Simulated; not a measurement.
Si3NH9: several calculations on one system

## 1. Relaxation

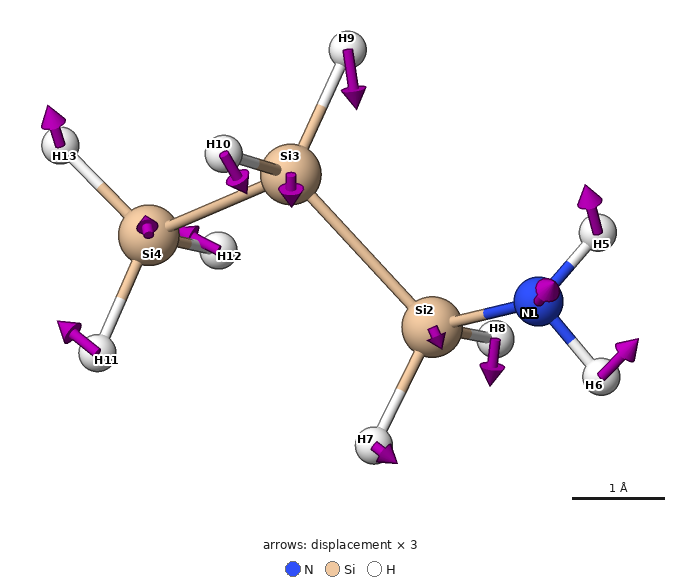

A relaxation of Si₃NH₉. The starting structure is drawn; purple arrows show the displacements, 3 times their true length. The two geometries are superimposed by the best rigid fit.

A ball-and-stick model, seen at a tilt.

The run was meant to prepare an end point of a later path (inversion) calculation, from a guessed geometry; whether the relaxed structure still is that end point isn't judged here.

Method: RKS BLYP-D4/STO-3G.

The input:
```yaml
crystal:
  periodic: [false, false, false]
  atoms:
    - { symbol: "N", position_ang: [-1.1887, 2.2899, -0.7178] }
    - { symbol: Si, position_ang: [-0.7747, 0.6949, -0.7658] }
    - { symbol: Si, position_ang: [0.7323, 0.1299, 0.8367] }
    - { symbol: Si, position_ang: [1.219, -2.0986, 0.5007] }
    - { symbol: H, position_ang: [-1.7769, 2.5202, 0.0925] }
    - { symbol: H, position_ang: [-1.8612, 2.5403, -1.5124] }
    - { symbol: H, position_ang: [-0.2264, 0.4491, -2.1235] }
    - { symbol: H, position_ang: [-1.9925, -0.0391, -0.595] }
    - { symbol: H, position_ang: [0.2111, 0.3897, 2.2566] }
    - { symbol: H, position_ang: [2.0305, 0.9139, 0.7405] }
    - { symbol: H, position_ang: [1.6807, -2.3453, -0.8373] }
    - { symbol: H, position_ang: [-0.1022, -2.8691, 0.6577] }
    - { symbol: H, position_ang: [2.0694, -2.6106, 1.4818] }
basis:
  gaussian: { orbitals: STO-3G }
hamiltonian:
  xc: blyp
  dispersion: d4
relax:
  f_tol: 0.015
  max_steps: 40
```

Command:
```bash
dft run input.yaml --threads 1 --pin off --max-ram 2048MiB --backend cpu --events-out ev --progress --plain --runs-dir out
```

What did the optimiser do to the structure, and how much energy did it gain?

The atom that moves furthest after the best rigid fit is H9 (0.23 Å). Largest moves by element: H 0.23 Å, N 0.20 Å, Si 0.14 Å. Near-neighbour distances that change, for instance: N1–Si2 1.649 → 1.820 Å, Si4–H12 1.537 → 1.455 Å, Si3–H9 1.535 → 1.457 Å, Si3–H10 1.520 → 1.456 Å. Bond angles that change, for instance: N1–Si2–H8 106.2° → 113.6°, Si2–Si3–Si4 106.1° → 112.7°, Si2–N1–H5 112.6° → 106.7°. The energy falls by 76.8 kJ/mol in 7 accepted moves (8 points after the start). The largest force component goes from 4.8 to 0.014 eV/Å. The line search rejected the trial step at point 5 of the run, counted from 0.

Limits of the set-up: STO-3G is a minimal basis, so the numbers are rough.

## 2. Relaxation

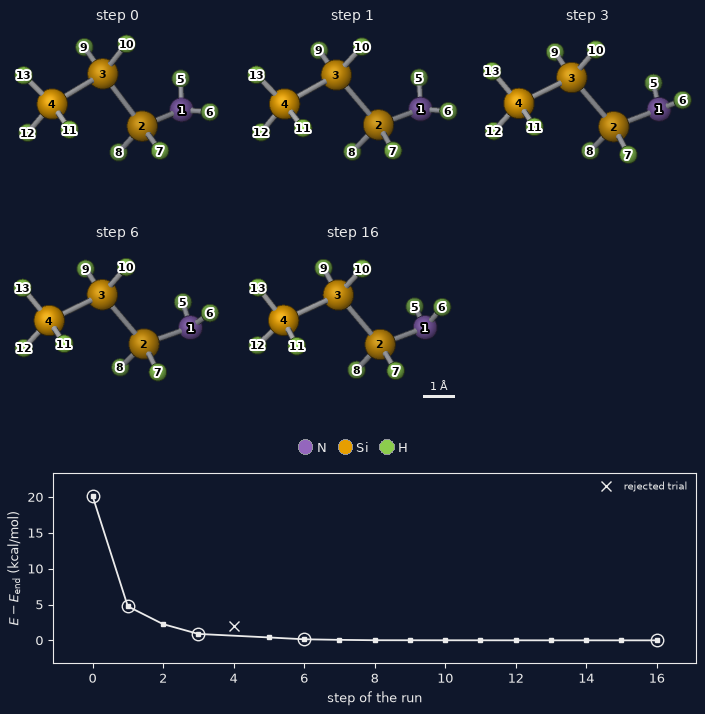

Frames of a relaxation of Si$_{3}$NH$_{9}$, marked on the history of the run. The picture is a ball-and-stick view, seen at a tilt.

The run was meant to prepare an end point of a later path (inversion) calculation, from a guessed geometry; whether the relaxed structure still is that end point isn't judged here.

The calculation used RKS BLYP-D4/STO-3G. (no spin polarisation; force threshold 0.015 eV/Å; at most 40 steps)

**Describe the path.**

The largest move after the best rigid fit is that of H6, 0.72 Å. Largest moves by element: H 0.72 Å, N 0.28 Å, Si 0.18 Å. Near-neighbour distances that change, for instance: N1–Si2 1.649 → 1.815 Å, Si4–H12 1.537 → 1.455 Å, Si3–H9 1.535 → 1.458 Å, Si3–H10 1.520 → 1.458 Å. Among the angles between lasting bonds that change: Si2–Si3–Si4 106.1° → 114.0°, H11–Si4–H13 113.3° → 107.7°, Si2–N1–H5 112.6° → 107.2°. Among other motions, groups turn about N1–Si2 by about 50°. Over 15 accepted moves (16 points after the start) the energy falls by 20.2 kcal/mol. The largest force component goes from 5.1 to 0.007 eV/Å. The line search rejected the trial step at point 4 of the run, counted from 0. The forces were under the threshold at step 9 (counted from 0), but the run went on from there. The run took 81 s on 1 thread of Intel(R) Xeon(R) Processor @ 2.50GHz (Skylake/Cascade Lake) (shared host), peak memory 0.12 GiB. From step 0 to 1: H5 moves most (0.19 Å), energy −15.4 kcal/mol. From step 1 to 3: H6 moves most (0.40 Å), energy −3.85 kcal/mol. From step 3 to 6: H6 moves most (0.16 Å), energy −0.75 kcal/mol. From step 6 to 16: H6 moves most (0.23 Å), energy −0.15 kcal/mol.

Limits of the set-up: STO-3G is a minimal basis, so the numbers are rough.

## 3. Path

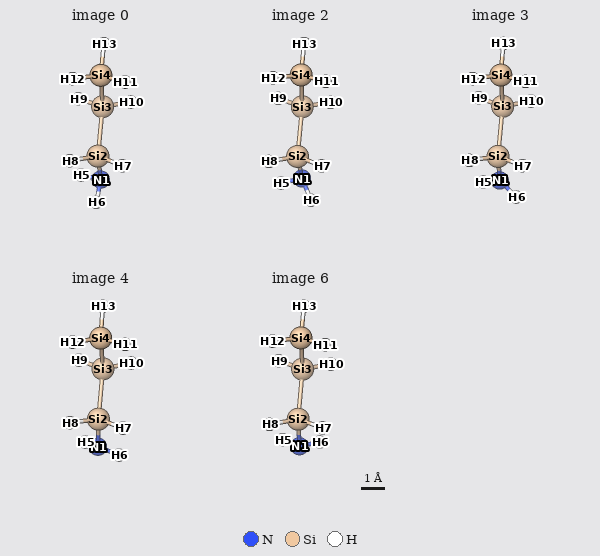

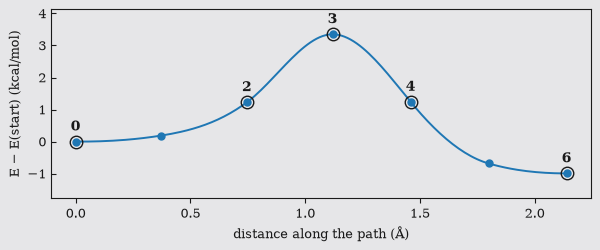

NEB run on Si3NH9. Images are numbered from 0 (start) to 6 (end). A ball-and-stick model, seen from a free direction.

These are results of RKS BLYP-D4/STO-3G, not measurements. Set-up: 5 movable images; climbing image; force threshold 0.03 eV/Å; iteration limit 60; starting path through a guess of the saddle point.

**What happens along the path, and what is the barrier?**

The motion is an umbrella inversion at N1. No bond forms or breaks between the ends. Among the angles between lasting bonds that change up to the highest image: Si2–N1–H5 106.7° → 124.0°, Si2–N1–H6 106.3° → 123.1°. The highest point, image 3, lies 3.35 kcal/mol above the start and 4.34 kcal/mol above the end; the end is at −0.99 kcal/mol relative to the start. The band converged in 11 iterations. The largest component of the band force went from 11 to 0.015 eV/Å. The climbing image converged on the top of the path. Its vibrational analysis gives one imaginary mode (394i cm⁻¹), as a transition state must have.

Limits of the set-up: STO-3G is a minimal basis, so the numbers are rough.
